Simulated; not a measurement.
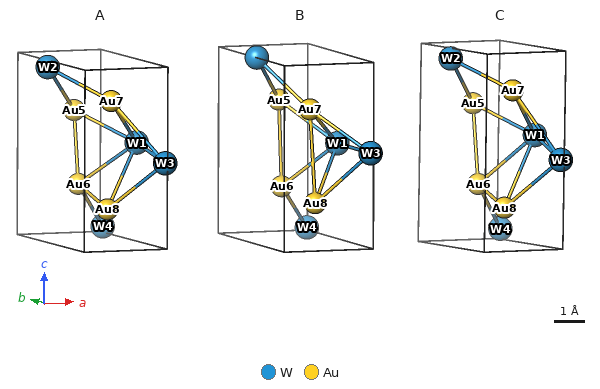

3 geometries from one relaxation of crystalline WAu (built on the caesium chloride_221 type) (coarse preliminary run), in shuffled order. The picture is a ball-and-stick view of the cell of the calculation, seen slightly off an axis.

The calculation used DFT PBE, scalar-relativistic, plane waves, PAW. (plane-wave cutoff 420 eV; k-point mesh 8 × 4 × 4; occupations gaussian; smearing width 0.1 eV; no spin polarisation; cell and atoms relaxed; force threshold 0.015 eV/Å; at most 120 steps)

**Put them in the order of the run, from the start to the converged end.**

B, A, C. They are steps 0, 3, 9, at +494 meV per atom, +165 meV per atom relative to the last. Au7 moves most relative to the cell: 0.61 Å along [1 −2 3]. By element the largest moves are Au 0.61 Å, W 0.58 Å. The volume changes by −2.2 %, with a 3.218 → 2.847 Å (−11.5 %), b 6.598 → 6.857 Å (+3.9 %), c 6.414 → 6.855 Å (+6.9 %), α 90.3° → 95.4°, γ 91.3° → 90.0°. Among the contacts that change: Au6–Au8 3.075 → 4.213 Å, W3–W4 3.226 → 4.267 Å, Au7–Au8 3.222 → 4.212 Å, Au6–Au8 (another image) 3.540 → 2.778 Å. Near contacts open: W3–W4 (3.23 → 4.27 Å). The space group (tolerance 0.01 Å) goes from P1 (No. 1) to Pmma (No. 51). Over 8 accepted moves (9 points after the start) the energy falls by 494 meV per atom. Largest force component: 2 eV/Å at the start, 0.0022 eV/Å at the end. Pressure: 2.78 GPa at the start and 0.06 GPa at the end. The SCF was repeated once at an unchanged geometry on a basis and grid sized afresh for the cell, which shifted the energy by 0.3 meV per atom at most.

The PBE cell relaxation behind this (8 atoms in its input) took 12 min of wall time on one thread of Arm Neoverse V2, with a peak memory of 0.72 GiB. Launch command: `dft run input.yaml --threads 1 --pin off --max-ram 2560MiB --backend cpu --events-out ev --progress --plain --runs-dir out`. The host was shared, so the time is rough. The program was a development build.
